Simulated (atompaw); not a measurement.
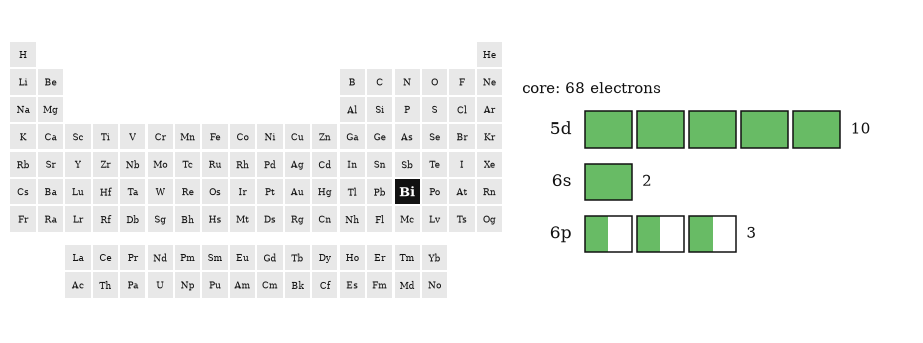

Figure 1. Left, the place of bismuth in the periodic table; right, the valence shells of the reference configuration: a box for each of the 2l + 1 orbitals, shaded by the share of the shell that is filled, with the electron count at the right.

## Run report: Bi, pseudopotential generation

Bismuth (Bi, Z = 83), core [Xe] 4f14, reference valence 5d10 6s2 6p3, valence charge 15. Level asked for: PAW (atompaw) potential, PBE, scalar-relativistic, made with atompaw 4.2.0.5.

**Input file**
```
Bi 83
GGA-PBE scalarrelativistic loggrid 2001 logderivrange -4 5 226
6 6 5 4 0 0
6 1 3
0 0 0
c
c
c
c
c
v
c
c
c
c
v
c
c
v
c
2
2.75 2.50 2.45 1.80
y
1.7
n
y
0.2
n
y
1.75
n
custom polynom2 7 10 vanderbiltortho gaussian
3 1 vpsmatchnc
2.05
2.05
2.75
2.75
1.95
1.95
```

The lines that ask for output files, and the closing END, are left off the end of the input.

Command:
```bash
atompaw < Bi.input > Bi.log
```

**The program's output**
```
 Completed calculations for Bi (AE)

 Exchange-correlation type: GGA, Perdew-Burke-Ernzerhof

 Radial integration grid is logarithmic
 r0 =   8.3003918E-05 h =   6.8893252E-03   n =      2001 rmax =   8.0000000E+01

 Scalar relativistic calculation

 AEatom converged in  35 iterations
   nz     =  83.00
   delta  =       2.290157692255E-15

 All Electron Orbital energies:
  n  l      occupancy      energy
  1  0      2.0000000E+00 -6.6655089E+03
  2  0      2.0000000E+00 -1.1975886E+03
  3  0      2.0000000E+00 -2.8908431E+02
  4  0      2.0000000E+00 -6.6354974E+01
  5  0      2.0000000E+00 -1.1597372E+01
  6  0      2.0000000E+00 -1.0640377E+00
  2  1      6.0000000E+00 -1.0241628E+03
  3  1      6.0000000E+00 -2.3955215E+02
  4  1      6.0000000E+00 -5.0130670E+01
  5  1      6.0000000E+00 -7.0454563E+00
  6  1      3.0000000E+00 -3.3596225E-01
  3  2      1.0000000E+01 -1.8988364E+02
  4  2      1.0000000E+01 -3.1608832E+01
  5  2      1.0000000E+01 -1.9905098E+00
  4  3      1.4000000E+01 -1.1215344E+01

 Total energy
   Total                    :   -43061.54276970338833

 ---
 Completed calculations for Bi (SC)

 Exchange-correlation type: GGA, Perdew-Burke-Ernzerhof

 Radial integration grid is logarithmic
 r0 =   8.3003918E-05 h =   6.8893252E-03   n =      2001 rmax =   8.0000000E+01

 Scalar relativistic calculation

 SCatom converged in   5 iterations
   nz     =  83.00
   delta  =       1.311748137348E-15

 Valence Electron Orbital energies:
  n  l      occupancy      energy
   6  0      2.0000000E+00 -1.0640377E+00
   6  1      3.0000000E+00 -3.3596225E-01
   5  2      1.0000000E+01 -1.9905098E+00

 Total energy
   Total                    :   -43061.54276970681531
   Valence                  :     -906.08003331140822

 PAW parameters:
       lmax =            2
         rc =    2.7541738049363840
        irc =         1512
   rc_shape =    2.5009331039487299
    rc_vloc =    2.4667088011230365
    rc_core =    1.8091424137716405
   Vloc: VPS match (norm-conservation) with l= 3;e=   1.0000E+00
   Projector type: improved polynomial pseudization + Vanderbilt ortho.
   Gaussian compensation charge shape with gausstol =   1.0000E-04

 Number of basis functions     6
 No.   n  nodes  l      Energy         Cp coeff         Occ
  1    6    5    0   -0.1064038E+01  0.1678078E+02  0.2000000E+01
  2  999    6    0    0.1700000E+01  0.3182978E+01  0.0000000E+00
  3    6    4    1   -0.3359622E+00  0.1689963E+03  0.3000000E+01
  4  999    5    1    0.2000000E+00  0.2899044E+02  0.0000000E+00
  5    5    2    2   -0.1990510E+01  0.8765811E+00  0.1000000E+02
  6  999    3    2    0.1750000E+01 -0.1392484E+01  0.0000000E+00

 Eigenvalues of overlap operator (in the basis of projectors):
    1       -7.50121167E-02
    2        5.28291087E-01
    3        2.61061683E+00
    4        1.08047653E+02
    5        1.68962767E+02
    6        3.19409267E+03

The overlap operator has at least one negative eigenvalue!
It might be not positive definite...
Program is stopping.
This probably means that your projectors are too similar
or that your PAW basis is incomplete.
Advice: try to change your input parameters (f.i. : reference energies).
```

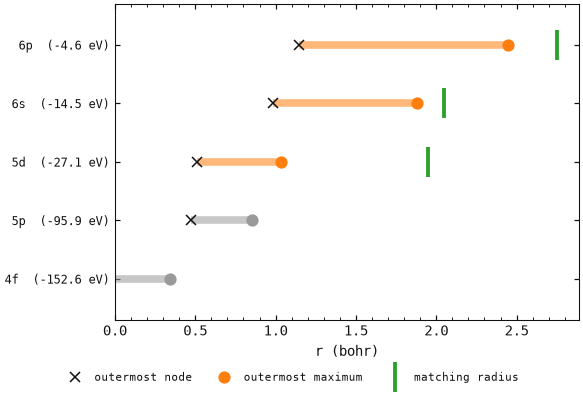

Figure 2. Outer shells of the all-electron reference atom: each bar runs from the outermost node (or the nucleus) to the outermost maximum of u(r); the tick is the radius chosen for the pseudo-wave. Shells without a tick have no pseudo-wave of their own. Levels, nodes and maxima are from ld1.x, scalar-relativistic.

- Radii against the shells: 5d: 1.95 bohr, outside the maximum; 6s: 2.05 bohr, outside the maximum; 6p: 2.75 bohr, outside the maximum.

**What the run reported**

| quantity | value |
| --- | --- |
| outcome | ended with an error |
| hardware | 1 CPU thread, shared host |
| wall time | 20 s |

**What went wrong**

The generator stopped with the message “atompaw: The overlap operator has at least one negative eigenvalue!”. In words: the overlap operator built from these waves and projectors is not positive definite.
